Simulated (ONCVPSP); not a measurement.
# An ONCV potential for Pt, from input to tests

Aim: build the potential from the settings below, then test how well it stands in for the atom: other configurations, scattering, ghost states and the plane-wave cutoff that it needs.

The numbers are computed with ONCVPSP 4.0.1.1 (patched build) (LDA (Perdew-Wang 92), scalar-relativistic, spin-unpolarised reference atom).

### 1 The design

Typed settings, in words:

```
element                 : platinum (Pt, Z = 78)
type                    : optimised norm-conserving Vanderbilt (ONCV)
frozen core             : [Kr] 4d10
valence charge          : 32
reference configuration : 4f14 5s2 5p6 5d9 6s1
partial waves           : 5s+6s: rc 1.75 bohr, ncon 4, nbas 7, qcut 8.2 1/bohr, 2 projectors; 5p: rc 1.45 bohr, ncon 4, nbas 7, qcut 9.8 1/bohr, 3 projectors, debl 3.3 Ha; 5d: rc 2.35 bohr, ncon 4, nbas 9, qcut 6 1/bohr, 2 projectors, debl 1.4 Ha; 4f: rc 0.85 bohr, ncon 4, nbas 9, qcut 19.6 1/bohr, local
local potential         : the f channel
core correction         : not asked for
```

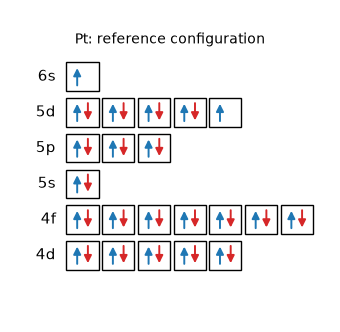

The outer shells as boxes. The arrows follow Hund's rule for the drawing; the calculation itself is spin-unpolarised.

The nodes and maxima of the atom's own shells, from an earlier all-electron run, set the scale for the radii.

All-electron outer shells of the reference configuration (LDA (PZ), scalar-relativistic, ld1.x):

| shell | level (eV) | outermost node (bohr) | outermost maximum (bohr) |
| --- | --- | --- | --- |
| 4d | -306.79 | 0.20 | 0.42 |
| 5s | -102.20 | 0.49 | 0.87 |
| 4f | -70.51 | – | 0.38 |
| 5p | -56.29 | 0.53 | 0.98 |
| 5d | -6.38 | 0.57 | 1.26 |
| 6s | -5.97 | 1.14 | 2.38 |
| 6p | -0.96 | 1.36 | 3.55 |

### 2 Generating the potential

Pt.dat reads:

```
# ATOM AND REFERENCE CONFIGURATION
# atsym  z   nc   nv     iexc    psfile
  Pt 78.00    9    5  -001012      upf
#
#   n    l    f
    1    0    2.00
    2    0    2.00
    2    1    6.00
    3    0    2.00
    3    1    6.00
    3    2   10.00
    4    0    2.00
    4    1    6.00
    4    2   10.00
    4    3   14.00
    5    0    2.00
    5    1    6.00
    5    2    9.00
    6    0    1.00
#
# PSEUDOPOTENTIAL AND OPTIMIZATION
# lmax
    3
#
#   l,   rc,      ep,       ncon, nbas, qcut
    0    1.75    0.00    4    7    8.20
    1    1.45    0.00    4    7    9.80
    2    2.35    0.00    4    9    6.00
    3    0.85    0.00    4    9   19.60
#
# LOCAL POTENTIAL
# lloc, lpopt,  rc(5),   dvloc0
    3    5    0.85    0.00
#
# VANDERBILT-KLEINMAN-BYLANDER PROJECTORs
# l, nproj, debl
    0    2    2.10
    1    3    3.30
    2    2    1.40
    3    0    2.40
#
# MODEL CORE CHARGE
# icmod, fcfact, rcfact
    0    0.00    0.00
#
# LOG DERIVATIVE ANALYSIS
# epsh1, epsh2, depsh
   -5.00    5.00    0.04
#
# OUTPUT GRID
# rlmax, drl
    6.00    0.01
#
# TEST CONFIGURATIONS
# ncnf
    4
# nvcnf
#   n    l    f
    5
    4    3   14.00
    5    0    2.00
    5    1    6.00
    5    2    9.00
    6    0    0.00
#
    5
    4    3   14.00
    5    0    2.00
    5    1    6.00
    5    2    8.00
    6    0    0.00
#
    5
    4    3   14.00
    5    0    2.00
    5    1    6.00
    5    2    7.00
    6    0    0.00
#
    5
    4    3   13.00
    5    0    2.00
    5    1    6.00
    5    2   10.00
    6    0    0.00
#
```

Started as:

```
$ oncvpsp.x < Pt.dat > Pt.out
```

What the program wrote to Pt.out (without the consistency checks and plot data):

```text
ONCVPSP  (Optimized Norm-Conservinng Vanderbilt PSeudopotential)
scalar-relativistic version 4.0.1.1, modified

#   n    l    f        energy (Ha)
    1    0    2.00    -2.8802521E+03
    2    0    2.00    -5.0603005E+02
    2    1    6.00    -4.3867820E+02
    3    0    2.00    -1.1884975E+02
    3    1    6.00    -9.9241054E+01
    3    2   10.00    -7.7952971E+01
    4    0    2.00    -2.5514891E+01
    4    1    6.00    -1.9082906E+01
    4    2   10.00    -1.1273897E+01
    4    3   14.00    -2.5909448E+00
    5    0    2.00    -3.7558498E+00
    5    1    6.00    -2.0684758E+00
    5    2    9.00    -2.3429091E-01
    6    0    1.00    -2.1908751E-01

Reference configufation results
  iterations    27
  all-electron total energy (Ha)   -1.84032374D+04

Begin loop to  construct optimized pseudo wave functions
and semi-local pseudopoentials for all angular momenta

Calculating optimized projector #   1

 for l=   0

    Fraction of norm inside rc  0.983946
    Optimizing pswf for qcut=   8.21 a_B^-1,  ecut=  33.68 Ha
    Residual kinetic energy error=  2.01D-07 Ha

    Energy error per electron        Cutoff
         Ha          eV             Ha
         0.01000     0.27211       14.90
         0.00100     0.02721       20.62
         0.00010     0.00272       24.86
         0.00001     0.00027       28.24

Calculating optimized projector #   2

 for l=   0

    Fraction of norm inside rc  0.107700
    Optimizing pswf for qcut=   8.21 a_B^-1,  ecut=  33.68 Ha
    Residual kinetic energy error=  4.65D-07 Ha

    Energy error per electron        Cutoff
         Ha          eV             Ha
         0.01000     0.27211       12.50
         0.00100     0.02721       20.25
         0.00010     0.00272       25.39
         0.00001     0.00027       29.24

   Wellstate for l =  1  n =  7
     eigenvalue =   1.2315
     asymptotic potential =   1.7315
     half-point radius =  4.0974

   Wellstate for l =  1  n =  8
     eigenvalue =   4.5315
     asymptotic potential =   5.0315
     half-point radius =  3.1432

Calculating optimized projector #   1

 for l=   1

    Fraction of norm inside rc  0.836173
    Optimizing pswf for qcut=   9.79 a_B^-1,  ecut=  47.95 Ha
    Residual kinetic energy error=  9.43D-07 Ha

    Energy error per electron        Cutoff
         Ha          eV             Ha
         0.01000     0.27211       24.57
         0.00100     0.02721       32.86
         0.00010     0.00272       38.81
         0.00001     0.00027       43.37

Calculating optimized projector #   2

 for l=   1

    Fraction of norm inside rc  0.047002
    Optimizing pswf for qcut=   9.79 a_B^-1,  ecut=  47.95 Ha
    Residual kinetic energy error=  1.45D-06 Ha

    Energy error per electron        Cutoff
         Ha          eV             Ha
         0.01000     0.27211       15.57
         0.00100     0.02721       30.43
         0.00010     0.00272       37.98
         0.00001     0.00027       43.70

Calculating optimized projector #   3

 for l=   1

    Fraction of norm inside rc  0.066715
    Optimizing pswf for qcut=   9.79 a_B^-1,  ecut=  47.95 Ha
    Residual kinetic energy error=  1.13D-05 Ha

    Energy error per electron        Cutoff
         Ha          eV             Ha
         0.01000     0.27211       25.33
         0.00100     0.02721       35.81
         0.00010     0.00272       42.70
         0.00001     0.00027       48.48

   Wellstate for l =  2  n =  7
     eigenvalue =   1.1657
     asymptotic potential =   1.6657
     half-point radius =  5.3247

Calculating optimized projector #   1

 for l=   2

    Fraction of norm inside rc  0.831994
    Optimizing pswf for qcut=   6.00 a_B^-1,  ecut=  17.98 Ha
    Residual kinetic energy error=  1.13D-05 Ha

    Energy error per electron        Cutoff
         Ha          eV             Ha
         0.01000     0.27211       11.44
         0.00100     0.02721       14.05
         0.00010     0.00272       16.15
         0.00001     0.00027       18.85

Calculating optimized projector #   2

 for l=   2

    Fraction of norm inside rc  0.125083
    Optimizing pswf for qcut=   6.00 a_B^-1,  ecut=  17.98 Ha
    Residual kinetic energy error=  2.45D-05 Ha

    Energy error per electron        Cutoff
         Ha          eV             Ha
         0.01000     0.27211       11.10
         0.00100     0.02721       14.21
         0.00010     0.00272       16.60
         0.00001     0.00027       22.07

Calculating optimized projector #   1

 for l=   3

    Fraction of norm inside rc  0.908380
    Optimizing pswf for qcut=  19.58 a_B^-1,  ecut= 191.75 Ha
    Residual kinetic energy error=  9.20D-05 Ha

    Energy error per electron        Cutoff
         Ha          eV             Ha
         0.01000     0.27211      157.78
         0.00100     0.02721      174.80
         0.00010     0.00272      191.73
         0.00001     0.00027      482.72

Construct Vanderbilt / Kleinmman-Bylander projectors

B matrix Hermiticity error, ll=   0
   1   2    5.8361E-04

  Orthonormal projector coefficients  4.9734E+01  2.0073E+00

B matrix Hermiticity error, ll=   1
   1   2   -4.9081E-04
   1   3    1.0319E-03
   2   3    2.0298E-04

  Orthonormal projector coefficients  4.9668E+01  3.9120E+00  1.1185E+00

B matrix Hermiticity error, ll=   2
   1   2   -1.3043E-04

  Orthonormal projector coefficients  2.0475E+01 -1.3853E+00

Pseudoatom total energy -515.006433

Diagnostic tests using Vanderbilt-Kleinman-Bylander pseudopotentials
  1 or more projectors used as specified by nproj input data

   l    rcore       rmatch      e in        delta e   norm test  slope test

   0   1.7556949   1.8090016  -3.7558498   0.0000048   1.0002876   1.0002607
   0   1.7556949   1.8090016  -0.2190875   0.0000025   1.0000348   1.0000256

   1   1.4585175   1.5028013  -2.0684758  -0.0000026   1.0002215   1.0002397
   1   1.4585175   1.5028013   1.2315242   0.0000640   1.0005187   1.0005187
   1   1.4585175   1.5028013   4.5315242   0.0002460   1.0005206   1.0005206

   2   2.3536946   2.4251578  -0.2342909  -0.0000014   1.0000981   1.0001023
   2   2.3536946   2.4251578   1.1657091   0.0000136   1.0001419   1.0001419

   3   0.8513211   0.8771690  -2.5909448  -0.0000280   0.9999848   1.0000361

 Testing for bound ghosts
   n   l    E NL Schr. Eq   E Basis Diag.   E Cutoff

       0                      -33.565427     62.16  WARNING - GHOST(-)
   1   0       -3.755845       -3.722452     62.16
   2   0       -0.219085       -0.187676     62.16

       1                       -7.810707    142.70  WARNING - GHOST(-)
   2   1       -2.068478       -2.066691    142.70

       2                       -4.688871     80.13  WARNING - GHOST(-)
   3   2       -0.234292       -0.232551     80.13

 Testing for highly-localized positive-energy ghosts
       l    <radius>/rc     E Basis Diag.   E Cutoff

Test configuration 0

   n   l     f        eae           eps        diff
   1   0  2.0000-2880.25205183
   2   0  2.0000 -506.03004782
   2   1  6.0000 -438.67820375
   3   0  2.0000 -118.84974509
   3   1  6.0000  -99.24105443
   3   2 10.0000  -77.95297061
   4   0  2.0000  -25.51489100
   4   1  6.0000  -19.08290584
   4   2 10.0000  -11.27389747
   4   3 14.0000   -2.59094482   -2.59097285   -2.80D-05
   5   0  2.0000   -3.75584978   -3.75584496    4.82D-06
   5   1  6.0000   -2.06847579   -2.06847837   -2.57D-06
   5   2  9.0000   -0.23429091   -0.23429236   -1.45D-06
   6   0  1.0000   -0.21908751   -0.21908499    2.53D-06

    Total energies and differences
      AE_ref= -1.84032374D+04  AE_tst= -1.84032374D+04  dif=  0.00D+00
      PS_ref= -5.15006433D+02  PS_tst= -5.15006433D+02  dif=  1.25D-12
      PSP excitation error= -1.25D-12

Test configuration 1

   n   l     f        eae           eps        diff
   1   0  2.0000-2880.55721376
   2   0  2.0000 -506.33242516
   2   1  6.0000 -438.98065521
   3   0  2.0000 -119.15286410
   3   1  6.0000  -99.54417528
   3   2 10.0000  -78.25581593
   4   0  2.0000  -25.81842067
   4   1  6.0000  -19.38643600
   4   2 10.0000  -11.57735517
   4   3 14.0000   -2.89450704   -2.90110978   -6.60D-03
   5   0  2.0000   -4.06076041   -4.06312328   -2.36D-03
   5   1  6.0000   -2.37492282   -2.37573534   -8.13D-04
   5   2  9.0000   -0.53628814   -0.53656180   -2.74D-04

    Total energies and differences
      AE_ref= -1.84032374D+04  AE_tst= -1.84028869D+04  dif=  3.50D-01
      PS_ref= -5.15006433D+02  PS_tst= -5.14655841D+02  dif=  3.51D-01
      PSP excitation error= -1.17D-04

Test configuration 2

   n   l     f        eae           eps        diff
   1   0  2.0000-2881.02954710
   2   0  2.0000 -506.80609368
   2   1  6.0000 -439.45428084
   3   0  2.0000 -119.62541356
   3   1  6.0000 -100.01672073
   3   2 10.0000  -78.72861633
   4   0  2.0000  -26.29049736
   4   1  6.0000  -19.85848765
   4   2 10.0000  -12.04940143
   4   3 14.0000   -3.36611719   -3.36885473   -2.74D-03
   5   0  2.0000   -4.52765628   -4.52852920   -8.73D-04
   5   1  6.0000   -2.83555918   -2.83566385   -1.05D-04
   5   2  8.0000   -0.96190439   -0.96137310    5.31D-04

    Total energies and differences
      AE_ref= -1.84032374D+04  AE_tst= -1.84021424D+04  dif=  1.09D+00
      PS_ref= -5.15006433D+02  PS_tst= -5.13911244D+02  dif=  1.10D+00
      PSP excitation error= -1.91D-04

Test configuration 3

   n   l     f        eae           eps        diff
   1   0  2.0000-2881.56578658
   2   0  2.0000 -507.34411878
   2   1  6.0000 -439.99229309
   3   0  2.0000 -120.16082620
   3   1  6.0000 -100.55212940
   3   2 10.0000  -79.26453412
   4   0  2.0000  -26.82449534
   4   1  6.0000  -20.39237114
   4   2 10.0000  -12.58318435
   4   3 14.0000   -3.89896654   -3.89439959    4.57D-03
   5   0  2.0000   -5.05131142   -5.04915763    2.15D-03
   5   1  6.0000   -3.34975286   -3.34784676    1.91D-03
   5   2  7.0000   -1.43557597   -1.43270619    2.87D-03

    Total energies and differences
      AE_ref= -1.84032374D+04  AE_tst= -1.84009475D+04  dif=  2.29D+00
      PS_ref= -5.15006433D+02  PS_tst= -5.12717650D+02  dif=  2.29D+00
      PSP excitation error=  1.10D-03

Test configuration 4

   n   l     f        eae           eps        diff
   1   0  2.0000-2880.98822352
   2   0  2.0000 -506.80349622
   2   1  6.0000 -439.44592647
   3   0  2.0000 -119.69354168
   3   1  6.0000 -100.08349984
   3   2 10.0000  -78.78903406
   4   0  2.0000  -26.28155123
   4   1  6.0000  -19.83043465
   4   2 10.0000  -12.00236862
   4   3 13.0000   -3.29880511   -3.35513669   -5.63D-02
   5   0  2.0000   -4.20797665   -4.28792847   -8.00D-02
   5   1  6.0000   -2.47948292   -2.50116861   -2.17D-02
   5   2 10.0000   -0.57497335   -0.57290733    2.07D-03

    Total energies and differences
      AE_ref= -1.84032374D+04  AE_tst= -1.84003449D+04  dif=  2.89D+00
      PS_ref= -5.15006433D+02  PS_tst= -5.12083776D+02  dif=  2.92D+00
      PSP excitation error= -3.02D-02
```

It took 6.2 s on 1 thread of Neoverse-N1, shared host.

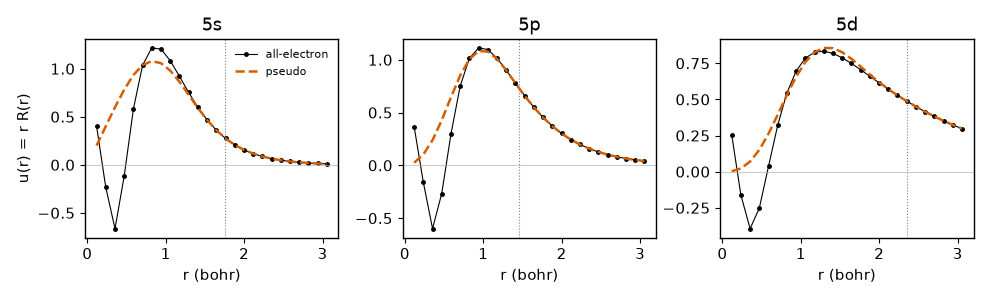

All-electron and pseudo partial waves (5s, 5p, 5d), with the matching radii dotted. The curves join 26 sampled radii, too few to resolve the innermost nodes.

### 3 The configuration tests of the same run

Energies count from the reference configuration 4f14 5s2 5p6 5d9 6s1; the error is all-electron less pseudo.

```tsv
valence configuration	charge	ΔE all-electron (eV)	error AE − PS (meV)
4f14 5s2 5p6 5d9 6s0	+1	9.537	-3.2
4f14 5s2 5p6 5d8 6s0	+2	29.796	-5.2
4f14 5s2 5p6 5d7 6s0	+3	62.311	+30
4f13 5s2 5p6 5d10 6s0	+1	78.708	-822
```

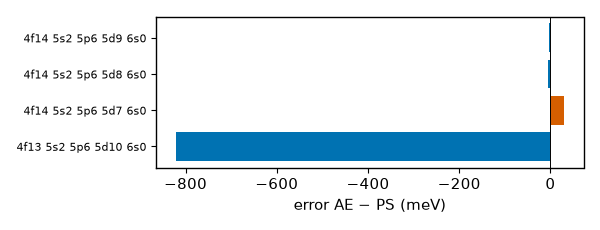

Error of the potential in each test configuration.

### 4 Scattering by logarithmic derivatives

Taken from the files of the generation run. The phase is arctan(r·R′/R) of the radial function R, unwrapped, with energies in Ha. A pole is an energy at which the radial function vanishes at the test radius. The pseudo phase is shifted by a multiple of π to meet the all-electron one at the reference energy. Levels narrower than the energy grid can be missing from the poles. The last column is the largest difference on the grid between −0.5 and +0.5 Ha.

| channel | radius (bohr) | reference (Ha) | poles AE | poles PS | window around the reference with phases within 0.05 rad (Ha) | largest difference near zero (rad) |
| --- | --- | --- | --- | --- | --- | --- |
| s | 1.78 | -0.22 | -3.58, 4.73 | -3.58, 4.50 | the whole range | 0.000 |
| p | 1.48 | -2.07 | -0.78 | -0.78 | the whole range | 0.000 |
| d | 2.38 | -0.23 | 0.06, 3.98 | -4.72, 0.06, 4.06 | above -4.7 | 0.000 |
| f | 0.86 | -2.59 | -1.18 | -0.98 | -3.5 to 0.0 | 0.059 |

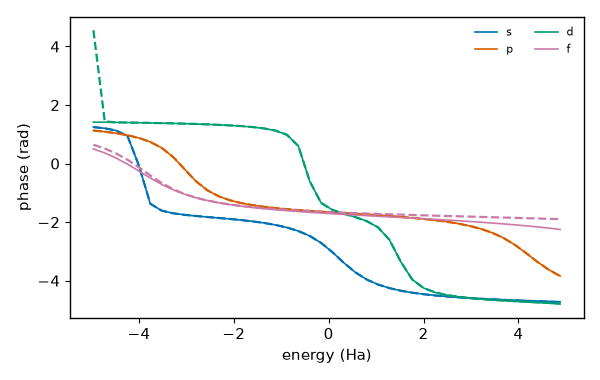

All-electron (solid) and pseudo (dashed) phases against energy.

### 5 Plane-wave cutoff and ghosts

From the same output: the cutoffs (Ha) at which the residual kinetic energy of the hardest occupied pseudo-wave falls to 1 and 0.1 mHa per electron are 175 Ha and 192 Ha.

The program's own ghost test: GHOST(-) flagged for s at -913.4 eV, p at -212.5 eV, d at -127.6 eV; no localised positive-energy state flagged.

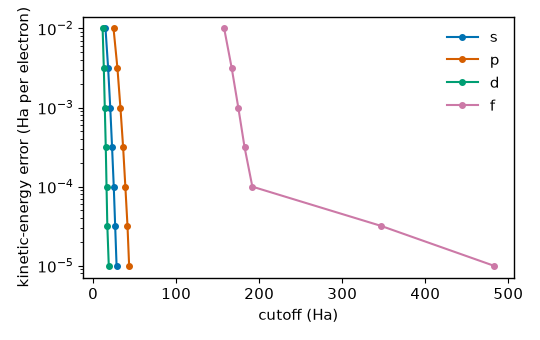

Convergence profile of the first projector's wave in each channel.

### 6 Outcome

| quantity | value |
| --- | --- |
| cutoffs for 1 and 0.1 mHa per electron, occupied waves | 175 Ha and 192 Ha |
| bound ghosts | s at -913.36 eV, p at -212.54 eV, d at -127.59 eV |
| GHOST(+) flags | none at low energy |
| largest test error (AE − PS) | -822 meV, for 4f13 5s2 5p6 5d10 6s0 |
| largest phase difference near zero energy, channels read | 0.059 rad |

It has a bound ghost (s, p, d), a state that the atom doesn't have, and that rules the file out. The worst unpolarised test, 4f13 5s2 5p6 5d10 6s0, is off by 822 meV on 78.7 eV; by total energies transferability rates as poor. That test lies far up in energy; among those under 40 eV, nearer to bonding, the largest error is 5.2 meV. It counts as very hard, with 175 Ha needed at the looser tolerance. At the looser tolerance the 4f wave is the slowest; 5p needs 33 Ha. Of the channels read, f scatters worst near zero energy, by up to 0.06 rad. The pseudo curves have a pole with no partner nearby in the atom's: d at -4.72 Ha. These are tests on the free atom; a crystal test is still owed.
